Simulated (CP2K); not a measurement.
# revPBE-D3(BJ)/TZV2P-MOLOPT-PBE-GTH (core potential) run of AlSbH3F (SMILES [F][AlH][SbH2])

What is the vertical ionisation energy of AlSbH3F at revPBE-D3(BJ)/TZV2P-MOLOPT-PBE-GTH (core potential)? 

Program for the calculation: CP2K 2026.2.

1 further run of the same task is left out (set aside as unsound or not needed).

### 1 The structure to begin with

AlSbH3F: 6 atoms, total charge 0, spin state singlet. SMILES: `[F][AlH][SbH2]`. The coordinates come from a PBE0-D4/def2-TZVP relaxation. This is one conformer, not always the lowest.

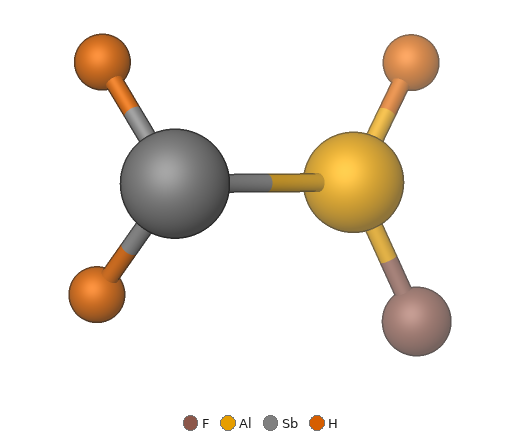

Viewed from a chosen angle; fluorine brown, aluminium amber, antimony grey, hydrogen orange.

### 2 The energy at revPBE-D3(BJ)/TZV2P-MOLOPT-PBE-GTH (core potential)

File gas.inp:

```
&FORCE_EVAL
  METHOD QUICKSTEP
  &DFT
    BASIS_SET_FILE_NAME BASIS_MOLOPT_UZH
    POTENTIAL_FILE_NAME POTENTIAL_UZH
    # Quickstep
    &QS
      METHOD GPW
      EPS_DEFAULT 1.0E-10
    &END
    # real-space grids
    &MGRID
      CUTOFF 400
      REL_CUTOFF 50
      NGRIDS 4
    &END
    &POISSON
      PERIODIC NONE
      POISSON_SOLVER MULTIPOLE
    &END
    &SCF
      SCF_GUESS ATOMIC
      EPS_SCF 1.0E-06
      MAX_SCF 100
      ADDED_MOS 10
      &DIAGONALIZATION
        ALGORITHM STANDARD
      &END
      &MIXING
        METHOD BROYDEN_MIXING
        ALPHA 0.3
        NBUFFER 8
      &END
    &END
    &XC
      &XC_FUNCTIONAL
        &PBE
          PARAMETRIZATION REVPBE
        &END
      &END
      &VDW_POTENTIAL
        POTENTIAL_TYPE PAIR_POTENTIAL
        &PAIR_POTENTIAL
          TYPE DFTD3(BJ)
          PARAMETER_FILE_NAME dftd3.dat
          REFERENCE_FUNCTIONAL revPBE
          R_CUTOFF 15
        &END
      &END
    &END
    &PRINT
      &MOMENTS
        PERIODIC F
        REFERENCE COM
        MAX_MOMENT 1
      &END
      &MO ON
        ENERGIES T
        OCCUPATION_NUMBERS T
        NDIGITS 6
        &EACH
          QS_SCF 0
        &END
        ADD_LAST NUMERIC
      &END
      &HIRSHFELD OFF
      &END
    &END
  &END
  &SUBSYS
    # vacuum box
    &CELL
      ABC 9.4 10.6 9.7
      PERIODIC NONE
    &END
    &COORD
      F     -1.114600    -1.632400     1.262300
      Al    -0.336100    -1.039300    -0.069800
      Sb     1.279900     1.003700     0.334800
      H     -0.594800    -1.800700    -1.431700
      H      0.842100     1.592000    -1.209900
      H     -0.034400     1.812900     1.068100
    &END
    &TOPOLOGY
      &CENTER_COORDINATES
      &END
    &END
    &KIND F
      BASIS_SET TZV2P-MOLOPT-PBE-GTH-q7
      POTENTIAL GTH-PBE-q7
    &END
    &KIND Al
      BASIS_SET TZV2P-MOLOPT-PBE-GTH-q3
      POTENTIAL GTH-PBE-q3
    &END
    &KIND Sb
      BASIS_SET TZV2P-MOLOPT-PBE-GTH-q5
      POTENTIAL GTH-PBE-q5
    &END
    &KIND H
      BASIS_SET TZV2P-MOLOPT-PBE-GTH-q1
      POTENTIAL GTH-PBE-q1
    &END
  &END
&END

&GLOBAL
  PROJECT gas
  RUN_TYPE ENERGY
  PRINT_LEVEL MEDIUM
&END
```

Started as:

```
$ OMP_NUM_THREADS=1 cp2k.psmp gas.inp > gas.out
```

Output:

```text
CP2K| version string:                                       CP2K version 2026.2
[...]
 GLOBAL| Method name                                                        CP2K
[...]
 GLOBAL| Run type                                                         ENERGY
[...]
 DFT| Spin restricted Kohn-Sham (RKS) calculation                            RKS
 DFT| Multiplicity                                                             1
[...]
 DFT| Charge                                                                   0
[...]
 FUNCTIONAL| PBE:
[...]
 QS| Method:                                                                 GPW
[...]
 QS| Density cutoff [a.u.]:                                                200.0
[...]
 QS| Relative density cutoff [a.u.]:                                        25.0
[...]
                             - Atoms:                                          6
[...]
                             - Spherical basis functions:                    129
[...]
 Number of electrons:                                                         18
[...]
     1 NoMix/Diag. 0.30E+00    0.9     1.40054467       -33.3038520279 -3.33E+01
[...]
    22 Broy./Diag. 0.30E+00    1.1     0.00000054       -33.6644984423 -2.38E-07
  *** SCF run converged in    22 steps ***
[...]
  Overlap energy of the core charge distribution:               0.00000067792070
  Self energy of the core charge distribution:                -86.16713574015908
  Core Hamiltonian energy:                                     23.25143265449078
  Hartree energy:                                              37.16772415781874
  Exchange-correlation energy:                                 -7.90759991291780
  Dispersion energy:                                           -0.00892027940406
  Total energy:                                               -33.66449844225073
[...]
                     Mulliken Population Analysis
 #  Atom  Element  Kind  Atomic population                           Net charge
       1     F        1          7.484088                             -0.484088
       2     Al       2          2.214685                              0.785315
       3     Sb       3          5.064487                             -0.064487
       4     H        4          1.123815                             -0.123815
       5     H        4          1.059777                             -0.059777
       6     H        4          1.053148                             -0.053148
 # Total charge                             18.000000                 -0.000000
[...]
  Dipole moment [Debye]
    X=  0.9176736E+00 Y=  0.5612629E+00 Z= -0.8739228E+00  Total=      1.3859589
 ENERGY| Total FORCE_EVAL ( QS ) energy [hartree]            -33.664498442250732
[...]
```

Run time: 25 s. Hardware: 1 thread of Arm Neoverse V2, shared host; peak memory 1.4 GiB.

### 3 The doublet cation at the same level

File mol.inp:

```
&GLOBAL
   PROJECT mol
   RUN_TYPE ENERGY
   PRINT_LEVEL MEDIUM
&END

&FORCE_EVAL
   METHOD QUICKSTEP
   &DFT
      BASIS_SET_FILE_NAME BASIS_MOLOPT_UZH
      POTENTIAL_FILE_NAME POTENTIAL_UZH
      CHARGE 1
      MULTIPLICITY 2
      LSD T
      &QS
         METHOD GPW
         EPS_DEFAULT 1.0E-10
      &END
      &MGRID
         CUTOFF 400
         REL_CUTOFF 50
         NGRIDS 4
      &END
      &POISSON
         PERIODIC NONE
         POISSON_SOLVER MULTIPOLE
      &END
      &SCF
         SCF_GUESS ATOMIC
         EPS_SCF 1.0E-06
         MAX_SCF 40
         &OT ON
            MINIMIZER DIIS
            PRECONDITIONER FULL_ALL
         &END
         &OUTER_SCF
            EPS_SCF 1.0E-06
            MAX_SCF 8
         &END
      &END
      &XC
         &XC_FUNCTIONAL
            &PBE
               PARAMETRIZATION REVPBE
            &END
         &END
         &VDW_POTENTIAL
            POTENTIAL_TYPE PAIR_POTENTIAL
            &PAIR_POTENTIAL
               TYPE DFTD3(BJ)
               PARAMETER_FILE_NAME dftd3.dat
               REFERENCE_FUNCTIONAL revPBE
               R_CUTOFF 15
            &END
         &END
      &END
      &PRINT
         &MOMENTS
            PERIODIC F
            REFERENCE COM
            MAX_MOMENT 1
         &END
         &MO_CUBES
            NLUMO 5
            NHOMO -1
            WRITE_CUBE F
         &END
         &HIRSHFELD OFF
         &END
      &END
   &END
   &SUBSYS
      &CELL
         ABC [angstrom] 9.4 10.6 9.7
         PERIODIC NONE
      &END
      &COORD
         UNIT bohr
         F     -2.1062887    -3.0847889     2.3854013
         Al    -0.6351370    -1.9639924    -0.1319029
         Sb     2.4186605     1.8967181     0.6326803
         H     -1.1240091    -3.4028298    -2.7055209
         H      1.5913384     3.0084440    -2.2863796
         H     -0.0650066     3.4258845     2.0184165
      &END
      &TOPOLOGY
         &CENTER_COORDINATES
         &END
      &END
      &KIND F
         BASIS_SET TZV2P-MOLOPT-PBE-GTH-q7
         POTENTIAL GTH-PBE-q7
      &END
      &KIND Al
         BASIS_SET TZV2P-MOLOPT-PBE-GTH-q3
         POTENTIAL GTH-PBE-q3
      &END
      &KIND Sb
         BASIS_SET TZV2P-MOLOPT-PBE-GTH-q5
         POTENTIAL GTH-PBE-q5
      &END
      &KIND H
         BASIS_SET TZV2P-MOLOPT-PBE-GTH-q1
         POTENTIAL GTH-PBE-q1
      &END
   &END
&END
```

Started as:

```
$ OMP_NUM_THREADS=1 cp2k.psmp -i mol.inp -o mol.out
```

Output, shortened:

```text
CP2K| version string:                                       CP2K version 2026.2
[...]
 GLOBAL| Method name                                                        CP2K
[...]
 GLOBAL| Run type                                                         ENERGY
[...]
 DFT| Spin unrestricted (spin-polarized) Kohn-Sham calculation               UKS
 DFT| Multiplicity                                                             2
[...]
 DFT| Charge                                                                   1
[...]
 FUNCTIONAL| PBE:
[...]
 QS| Method:                                                                 GPW
[...]
 QS| Density cutoff [a.u.]:                                                200.0
[...]
 QS| Relative density cutoff [a.u.]:                                        25.0
[...]
                             - Atoms:                                          6
[...]
                             - Spherical basis functions:                    129
[...]
 Number of electrons:                                                          9
[...]
     1 OT DIIS     0.15E+00    1.5     0.06319988       -32.1183135151 -3.21E+01
[...]
    28 OT DIIS     0.15E+00    1.6     0.00000084       -33.3349276370 -1.01E-09
  *** SCF run converged in    28 steps ***
[...]
  Overlap energy of the core charge distribution:               0.00000067792069
  Self energy of the core charge distribution:                -86.16713574015908
  Core Hamiltonian energy:                                     22.99597658893529
  Hartree energy:                                              37.48333722139471
  Exchange-correlation energy:                                 -7.63818610569036
  Dispersion energy:                                           -0.00892027942809
  Total energy:                                               -33.33492763702684
[...]
                     Mulliken Population Analysis
 #  Atom  Element  Kind  Atomic population (alpha,beta) Net charge  Spin moment
       1     F        1         3.726653     3.682620    -0.409272     0.044033
       2     Al       2         1.085163     0.934736     0.980100     0.150427
       3     Sb       3         2.603131     1.947862     0.449007     0.655269
[...]
  Dipole moment [Debye]
    X=  0.3078248E+00 Y=  0.4823163E-01 Z= -0.2295719E+01  Total=      2.3167668
[...]
 HOMO - LUMO gap [eV] :    1.409287
 ENERGY| Total FORCE_EVAL ( QS ) energy [hartree]            -33.334927637026844
[...]
```

It took 49 s on 1 thread of Arm Neoverse V2, shared host; peak memory 0.98 GiB.

### 4 What came out

Level: revPBE-D3(BJ)/TZV2P-MOLOPT-PBE-GTH (core potential).

```
                                          quantity          value
                     singlet AlSbH3F: total energy   -33.66450 Eh
                    singlet AlSbH3F: dipole moment         1.39 D
                      singlet AlSbH3F: HOMO energy       -6.15 eV
                      singlet AlSbH3F: LUMO energy       -2.09 eV
                    singlet AlSbH3F: HOMO–LUMO gap        4.06 eV
                singlet AlSbH3F: dispersion energy  -23.42 kJ/mol
                      doublet cation: total energy   -33.33493 Eh
doublet cation: HOMO energy (highest over α and β)      -12.88 eV
 doublet cation: LUMO energy (lowest over α and β)      -11.72 eV
                 doublet cation: dispersion energy  -23.42 kJ/mol
                              doublet cation: ⟨S²⟩          0.757
vertical ionisation energy (to the doublet cation)       8.968 eV
```

In words: Removing an electron at fixed nuclei costs 8.97 eV (207 kcal/mol). −ε(HOMO) before ionisation, 6.15 eV, is 2.82 eV below this ionisation energy.
